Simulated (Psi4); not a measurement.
# Geometry relaxation of P2 (part 1 of 2)

- system: P2 (diphosphorus)
- method: SCAN/aug-cc-pVTZ, RKS (Psi4 1.11)

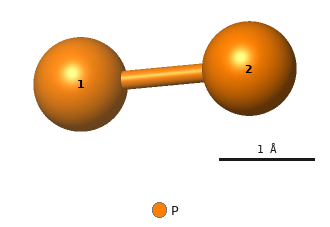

**Figure 1.** The input geometry (ball-and-stick view, seen at an oblique angle; atoms are numbered from 1 in the order of the input). Bond lengths as drawn: P–P 1.89 Å.

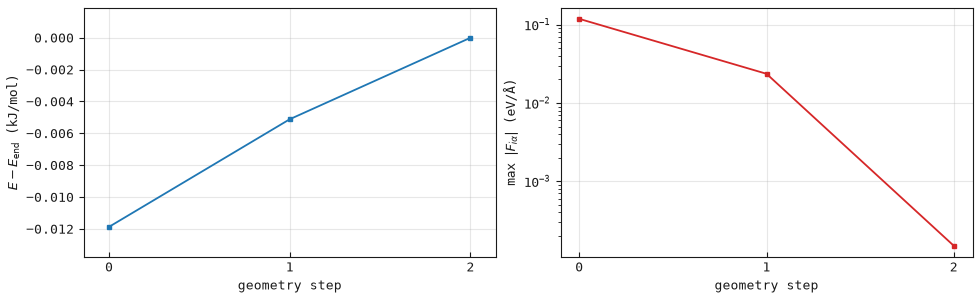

**Figure 2.** Progress of the relaxation, step by step (steps are counted from 0). No atom moves by more than 0.005 Å after the best rigid fit. Over 2 geometry steps the energy rises by 0.01 kJ/mol. Largest force component: 0.12 eV/Å at the start, 0.00015 eV/Å at the end.

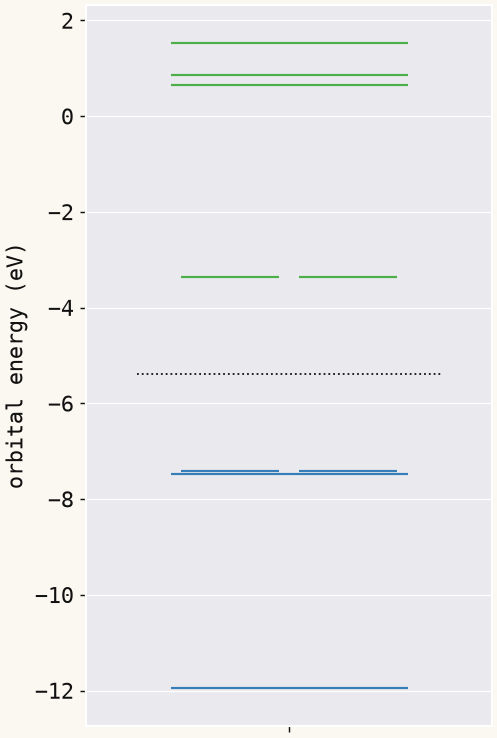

**Figure 3.** Orbital energies near the frontier; the dotted line parts filled from empty levels, and levels within 0.02 eV of each other stand side by side. Highest filled −7.41 eV, lowest empty −3.37 eV, 4.04 eV apart.

These pictures come from the run below.

Input (input.dat):
```
memory 1.6 GB

molecule system {
  0 1
  P      0.00000000     0.00000000     0.00000000
  P      0.00000000     0.00000000     3.57800744
  units bohr
  symmetry c1
}

set basis aug-cc-pVTZ
set reference rks
set puream true
set scf_type pk
set dft_radial_points 99
set dft_spherical_points 590
set g_convergence gau_tight
set geom_maxiter 50

opt("scan")
print_variables()
```

Run as:
```bash
psi4 -i input.dat -o output.dat -n 1
```

Output:
```
Psi4 1.11 release

gradient() will perform analytic gradient computation.

   => Loading Basis Set <=

    Name: AUG-CC-PVTZ
    Role: ORBITAL
    Keyword: BASIS

         ---------------------------------------------------------
                                   SCF
                              RKS Reference
                        1 Threads,   1525 MiB Core
         ---------------------------------------------------------

  ==> Geometry <==

    Molecular point group: c1
    Full point group: D_inf_h

    Geometry (in Bohr), charge = 0, multiplicity = 1:

       Center              X                  Y                   Z               Mass
    ------------   -----------------  -----------------  -----------------  -----------------
         P            0.000000000000     0.000000000000    -1.789003720000    30.973761998420
         P            0.000000000000     0.000000000000     1.789003720000    30.973761998420

  Running in c1 symmetry.

  Rotational constants: A = ************  B =      0.30363  C =      0.30363 [cm^-1]
  Rotational constants: A = ************  B =   9102.66362  C =   9102.66362 [MHz]
  Nuclear repulsion =   62.884162141373302

  Charge       = 0
  Multiplicity = 1
  Electrons    = 30
  Nalpha       = 15
  Nbeta        = 15

  ==> Algorithm <==

  SCF Algorithm Type is PK.
  DIIS enabled.
  MOM disabled.
  Fractional occupation disabled.
  Guess Type is SAD.
  Energy threshold   = 1.00e-08
  Density threshold  = 1.00e-08
  Integral threshold = 1.00e-12

  ==> Primary Basis <==

  Basis Set: AUG-CC-PVTZ
    Blend: AUG-CC-PVTZ
    Number of shells: 32
    Number of basis functions: 100
    Number of Cartesian functions: 118
    Spherical Harmonics?: true
    Max angular momentum: 3

  ==> DFT Potential <==

   => LibXC <=

    Version 7.1.2

   => Composite Functional: SCAN <=

    Deriv               =              1
    GGA                 =           TRUE
    Meta                =           TRUE

    Exchange Hybrid     =          FALSE
    MP2 Hybrid          =          FALSE

   => Exchange Functionals <=

    1.0000   XC_MGGA_X_SCAN

   => Correlation Functionals <=

    1.0000   XC_MGGA_C_SCAN

   => LibXC Density Thresholds  <==

    XC_MGGA_C_SCAN:  1.00E-15
    XC_MGGA_X_SCAN:  1.00E-15

   => Molecular Quadrature <=

    Radial Scheme          =       TREUTLER
    Pruning Scheme         =           NONE
    Nuclear Scheme         =       TREUTLER

    Blocking Scheme        =         OCTREE
    BS radius alpha        =              1
    Pruning alpha          =              1
    Radial Points          =             99
    Spherical Points       =            590
    Total Points           =         114128
    Total Blocks           =            986
    Max Points             =            256
    Max Functions          =            100
    Weights Tolerance      =       1.00E-15

  ==> Integral Setup <==

  Using in-core PK algorithm.
   Calculation information:
      Number of atoms:                   2
      Number of AO shells:              32
      Number of primitives:            128
      Number of atomic orbitals:       118
      Number of basis functions:       100

      Integral cutoff                 1.00e-12
      Number of threads:                 1

  Performing in-core PK
  Using 25507550 doubles for integral storage.
  We computed 139656 shell quartets total.
  Whereas there are 139656 unique shell quartets.

  ==> DiskJK: Disk-Based J/K Matrices <==

    J tasked:                  Yes
    K tasked:                   No
    wK tasked:                  No
    Memory [MiB]:              762
    Schwarz Cutoff:          1E-12

  Cached 33.4% of DFT collocation blocks in 0.252 [GiB].

  Minimum eigenvalue in the overlap matrix is 1.5133721913E-04.
  Reciprocal condition number of the overlap matrix is 3.0054592447E-05.
    Using symmetric orthogonalization.

  ==> Pre-Iterations <==

  SCF Guess: Superposition of Atomic Densities via on-the-fly atomic UHF (no occupation information).

   -------------------------
    Irrep   Nso     Nmo
   -------------------------
     A        100     100
   -------------------------
    Total     100     100
   -------------------------

  ==> Iterations <==

                        Total Energy        Delta E     RMS |[F,P]|

   @RKS iter SAD:  -682.43341563717991   -6.82433e+02   0.00000e+00
   @RKS iter   1:  -682.66462991654203   -2.31214e-01   4.48084e-03 DIIS/ADIIS
   @RKS iter   2:  -682.66959662792181   -4.96671e-03   3.85126e-03 DIIS/ADIIS
   @RKS iter   3:  -682.76112091462778   -9.15243e-02   4.33194e-04 DIIS/ADIIS
   @RKS iter   4:  -682.76252118089394   -1.40027e-03   4.83493e-05 DIIS
   @RKS iter   5:  -682.76253308522269   -1.19043e-05   5.79357e-06 DIIS
   @RKS iter   6:  -682.76253330694738   -2.21725e-07   2.54130e-07 DIIS
   @RKS iter   7:  -682.76253330742850   -4.81123e-10   2.69091e-08 DIIS
   @RKS iter   8:  -682.76253330743464   -6.13909e-12   3.46382e-09 DIIS
  Energy and wave function converged.

  ==> Post-Iterations <==

   Electrons on quadrature grid:
      Ntotal   =   30.0000003028 ; deviation = 3.028e-07

    Orbital Energies [Eh]
    ---------------------

    Doubly Occupied:

       1A    -76.831502     2A    -76.831496     3A     -6.501160
       4A     -6.500701     5A     -4.647938     6A     -4.647938
       7A     -4.647729     8A     -4.647729     9A     -4.642414
      10A     -4.640134    11A     -0.652398    12A     -0.438711
      13A     -0.274869    14A     -0.272500    15A     -0.272500

    Virtual:

      16A     -0.123328    17A     -0.123328    18A      0.024483
      19A      0.031307    20A      0.055836    21A      0.055836
      22A      0.067911    23A      0.078961    24A      0.086198
      25A      0.086198    26A      0.095423    27A      0.095426
      28A      0.156476    29A      0.156476    30A      0.162052
      31A      0.193575    32A      0.211126    33A      0.211130
      34A      0.276696    35A      0.276696    36A      0.297944
      37A      0.345344    38A      0.345344    39A      0.400881
      40A      0.400884    41A      0.414419    42A      0.432376
      43A      0.432376    44A      0.465183    45A      0.494327
      46A      0.494328    47A      0.498480    48A      0.498480
      49A      0.503465    50A      0.529610    51A      0.529610
      52A      0.531291    53A      0.581209    54A      0.581209
      55A      0.600699    56A      0.600716    57A      0.657206
      58A      0.657206    59A      0.696764    60A      0.822893
      61A      0.822893    62A      0.849059    63A      0.849083
      64A      0.940209    65A      1.022561    66A      1.022561
      67A      1.125554    68A      1.205400    69A      1.396933
      70A      1.396933    71A      1.441464    72A      1.441501
      73A      1.487233    74A      1.530764    75A      1.530774
      76A      1.565474    77A      1.565479    78A      1.614490
      79A      1.650349    80A      1.650349    81A      1.693076
      82A      1.693076    83A      1.738241    84A      1.738241
      85A      1.755985    86A      1.755985    87A      1.835857
      88A      1.955479    89A      1.955505    90A      2.046805
      91A      2.046805    92A      2.088674    93A      2.088674
      94A      2.167265    95A      2.478768    96A      2.478768
      97A      2.642582    98A      3.074394    99A      4.082216
     100A      4.699809

    Final Occupation by Irrep:
              A
    DOCC [    15 ]
    NA   [    15 ]
    NB   [    15 ]

  @RKS Final Energy:  -682.76253330743464

   => Energetics <=

    Nuclear Repulsion Energy =             62.8841621413733023
    One-Electron Energy =               -1068.9895853945436102
    Two-Electron Energy =                 369.7993159410662543
    DFT Exchange-Correlation Energy =     -46.4564259953305481
    Empirical Dispersion Energy =           0.0000000000000000
    VV10 Nonlocal Energy =                  0.0000000000000000
    Total Energy =                       -682.7625333074346372

Computation Completed

Properties will be evaluated at   0.000000,   0.000000,   0.000000 [a0]

Properties computed using the SCF density matrix

 Multipole Moments:

 ------------------------------------------------------------------------------------
     Multipole            Electronic (a.u.)      Nuclear  (a.u.)        Total (a.u.)
 ------------------------------------------------------------------------------------

 L = 1.  Multiply by 2.5417464519 to convert [e a0] to [Debye]
 Dipole X            :          0.0000000            0.0000000            0.0000000
 Dipole Y            :          0.0000000            0.0000000            0.0000000
 Dipole Z            :          0.0000000            0.0000000            0.0000000
 Magnitude           :                                                    0.0000000

 ------------------------------------------------------------------------------------

	total time  =         15 seconds =       0.25 minutes

         ------------------------------------------------------------
                                   SCF GRAD
         ------------------------------------------------------------

  ==> Geometry <==

    Molecular point group: c1
    Full point group: D_inf_h

    Geometry (in Bohr), charge = 0, multiplicity = 1:

       Center              X                  Y                   Z               Mass
    ------------   -----------------  -----------------  -----------------  -----------------
         P            0.000000000000     0.000000000000    -1.789003720000    30.973761998420
         P            0.000000000000     0.000000000000     1.789003720000    30.973761998420

  Nuclear repulsion =   62.884162141373302

  ==> Basis Set <==

  Basis Set: AUG-CC-PVTZ
    Blend: AUG-CC-PVTZ
    Number of shells: 32
    Number of basis functions: 100
    Number of Cartesian functions: 118
    Spherical Harmonics?: true
    Max angular momentum: 3

  ==> DirectJKGrad: Integral-Direct SCF Gradients <==

    Gradient:                    1
    J tasked:                  Yes
    K tasked:                   No
    wK tasked:                  No
    Integrals threads:           1
    Schwarz Cutoff:          1E-12

   => Molecular Quadrature <=

    Radial Scheme          =       TREUTLER
    Pruning Scheme         =           NONE
    Nuclear Scheme         =       TREUTLER

    Blocking Scheme        =         OCTREE
    BS radius alpha        =              1
    Pruning alpha          =              1
    Radial Points          =             99
    Spherical Points       =            590
    Total Points           =         114128
    Total Blocks           =            986
    Max Points             =            256
    Max Functions          =            100
    Weights Tolerance      =       1.00E-15

  -Total Gradient:
     Atom            X                  Y                   Z
    ------   -----------------  -----------------  -----------------
       1        0.000000000001     0.000000000000     0.002306892455
       2       -0.000000000000     0.000000000000    -0.002306892455

	total time  =         29 seconds =       0.48 minutes

    			-----------------------------------------

    			 OPTKING 3.0: for geometry optimizations

    			        with contributions from

    			-----------------------------------------

	                            ===> Fragment 1 <==

	 Z (Atomic Numbers)          Masses                          Geom
	      15.000000            30.973762          0.00000000  0.00000000 -1.78900372
	      15.000000            30.973762          0.00000000  0.00000000  1.78900372

	 - Coordinate -           - BOHR/RAD -       - ANG/DEG -
	 R(1,2)           =         3.578007           1.893400

	        --- Internal Coordinate Step in ANG or DEG, aJ/ANG or AJ/DEG ---
	-------------------------------------------------------------------------------
	           Coordinate      Previous         Force          Change          New
	           ----------      --------        ------          ------        ------
	               R(1,2)       1.89340        0.01901        0.00242       1.89582
	-------------------------------------------------------------------------------

	                                 ==> Convergence Check <==

	Measures of convergence in internal coordinates in au.

	Criteria marked as inactive (o), active & met (*), and active & unmet ( ).

	----------------------------------------------------------------------------------------------~
	   Step    Total Energy     Delta E     Max Force     RMS Force      Max Disp      RMS Disp   ~
	----------------------------------------------------------------------------------------------~
	  Convergence Criteria              o    1.50e-05 *    1.00e-05 *    6.00e-05 *    4.00e-05 *~
	----------------------------------------------------------------------------------------------~
	     1    -682.76253331   -6.83e+02 o    2.31e-03      2.31e-03      4.58e-03      4.58e-03    ~
	----------------------------------------------------------------------------------------------

Next Geometry in Ang
	Fragment 1 (Ang)

	    P   0.0000000000   0.0000000000  -0.9479119284
	    P   0.0000000000   0.0000000000   0.9479119284

    Structure for next step:
    Molecular point group: c1
    Full point group: D_inf_h

    Geometry (in Bohr), charge = 0, multiplicity = 1:

    P            0.000000000000     0.000000000000    -1.791293935815
    P            0.000000000000     0.000000000000     1.791293935815

gradient() will perform analytic gradient computation.

  ==> Geometry <==

    Molecular point group: c1
    Full point group: D_inf_h

    Geometry (in Bohr), charge = 0, multiplicity = 1:

       Center              X                  Y                   Z               Mass
    ------------   -----------------  -----------------  -----------------  -----------------
         P            0.000000000000     0.000000000000    -1.791293935815    30.973761998420
         P            0.000000000000     0.000000000000     1.791293935815    30.973761998420

  Running in c1 symmetry.

  Rotational constants: A = ************  B =      0.30286  C =      0.30286 [cm^-1]
  Rotational constants: A = ************  B =   9079.40251  C =   9079.40251 [MHz]
  Nuclear repulsion =   62.803763107022235

  Charge       = 0
  Multiplicity = 1
  Electrons    = 30
  Nalpha       = 15
  Nbeta        = 15

  ==> Algorithm <==

  SCF Algorithm Type is PK.
  DIIS enabled.
  MOM disabled.
  Fractional occupation disabled.
  Guess Type is READ.
  Energy threshold   = 1.00e-08
  Density threshold  = 1.00e-08
  Integral threshold = 1.00e-12

   => Loading Basis Set <=

    Name: AUG-CC-PVTZ
    Role: ORBITAL
    Keyword: BASIS

  Reading orbitals from file scr/output.system.13415.180.npy, no projection.

  ==> DiskJK: Disk-Based J/K Matrices <==

    J tasked:                  Yes
    K tasked:                   No
    wK tasked:                  No
    Memory [MiB]:              762
    Schwarz Cutoff:          1E-12

  Cached 33.4% of DFT collocation blocks in 0.252 [GiB].

  Minimum eigenvalue in the overlap matrix is 1.5215971080E-04.
  Reciprocal condition number of the overlap matrix is 3.0226332235E-05.
    Using symmetric orthogonalization.

  ==> Pre-Iterations <==

  SCF Guess: Orbitals guess was supplied from a previous computation.
```

Time and hardware: the Psi4 run behind this (2 atoms in its input) took 2.1 min of wall time on one thread of Intel Xeon Platinum 8488C (Sapphire Rapids). The host was shared with other jobs.
